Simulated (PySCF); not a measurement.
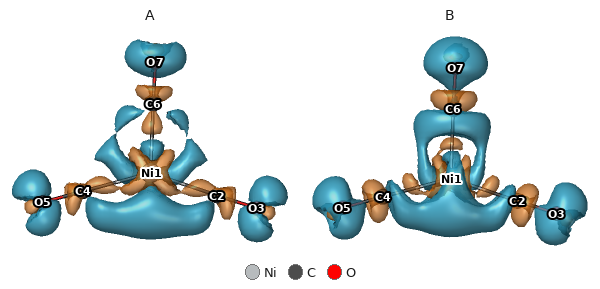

*[Ni(CO)3]+ (C$_{3}$NiO$_{3}$, charge +1, doublet). The two Fukui functions at ±0.02 e/Å³ (light blue positive, orange negative).*

Method: B3LYP/def2-SVPD; geometry: GFN2-xTB; program: PySCF. This is a single-reference result, which may miss multireference character in this system. No frequency check shows the geometry to be a minimum. GFN2-xTB bond lengths at metals and heavier atoms can be off by up to 0.1 Å and shapes distorted, which carries into these values. GFN2-xTB doesn't know the spin state, so this open-shell geometry is rough.

The calculation's input:

```python
import numpy as np
from pyscf import gto, scf, dft
from pyscf.scf import atom_ks, atom_hf
from scipy.linalg import block_diag

def solve(mol, dm0=None, hcore=None):
    mf = (dft.UKS if mol.spin else dft.RKS)(mol, xc='b3lyp')
    mf.grids.level = 3
    mf = mf.density_fit(auxbasis='def2-universal-jkfit')
    mf.conv_tol, mf.max_cycle = 1e-8, 80
    if hcore is not None:
        mf.get_hcore = lambda *args: hcore
    mf.kernel(dm0)
    if not mf.converged:
        mf = mf.newton().run(mf.mo_coeff, mf.mo_occ, max_cycle=30)
    assert mf.converged, 'SCF not converged'
    return mf

mol = gto.M(atom='''
Ni     0.01394     0.20887     0.00000
C     -1.79643     0.80747     0.00000
O     -2.86010     1.14159     0.00000
C      1.85872     0.70621     0.00000
O      2.93305     1.00325     0.00000
C     -0.06082    -1.65532     0.00000
O     -0.12285    -2.76966     0.00000
''', basis='def2-svpd', charge=1, spin=1, verbose=4)
mf = solve(mol)
out = dict(e0=mf.e_tot, dm0=mf.make_rdm1(), c=mf.mo_coeff, occ=mf.mo_occ, eps=mf.mo_energy)
for name, dq, spin in [('cation', 1, 0), ('anion', -1, 0)]:
    ion = mol.copy().set(charge=mol.charge + dq, spin=spin).build()
    mi = solve(ion)
    if spin and dq > 0 and mol.nao < 130:
        c, _, stable, _ = mi.stability(return_status=True)
        if not stable:
            mi = solve(ion, mi.make_rdm1(c, mi.mo_occ))
    print(name, 'vertical energy change / eV', (mi.e_tot - mf.e_tot) * 27.211386)
    out.update({'e_' + name: mi.e_tot, 'dm_' + name: mi.make_rdm1(), 's2_' + name: mi.spin_square()[0], 'eps_' + name: mi.mo_energy, 'occ_' + name: mi.mo_occ})
# spherically averaged free atoms, for the promolecule
atm = atom_ks.get_atm_nrks(mol, xc='b3lyp')
pro = block_diag(*[(atm[a[0]][2] * atm[a[0]][3]) @ atm[a[0]][2].T for a in mol._atom])
np.savez('result.npz', pro=pro, **out)
```

Command:

```sh
OMP_NUM_THREADS=1 python input.py
```

The run took 3.9 min on 1 thread of Intel(R) Xeon(R) Processor @ 2.50GHz (Skylake/Cascade Lake) (shared host), peak memory 0.79 GiB.

Partitions, critical points and surface values were worked out afterwards from this run's density.

Q: Why do the two look alike?

A: The electron leaves from or enters the same singly occupied orbital. A is f⁺, B is f⁻. f⁻ (Hirshfeld-condensed) is largest on Ni1 (0.30); the vertical ionisation energy is 16.21 eV (to the singlet dication, which needn't be its lowest state). f⁺ (Hirshfeld-condensed) is largest on Ni1 (0.30); the vertical electron affinity is 7.64 eV (to the singlet neutral species, which needn't be its lowest state).
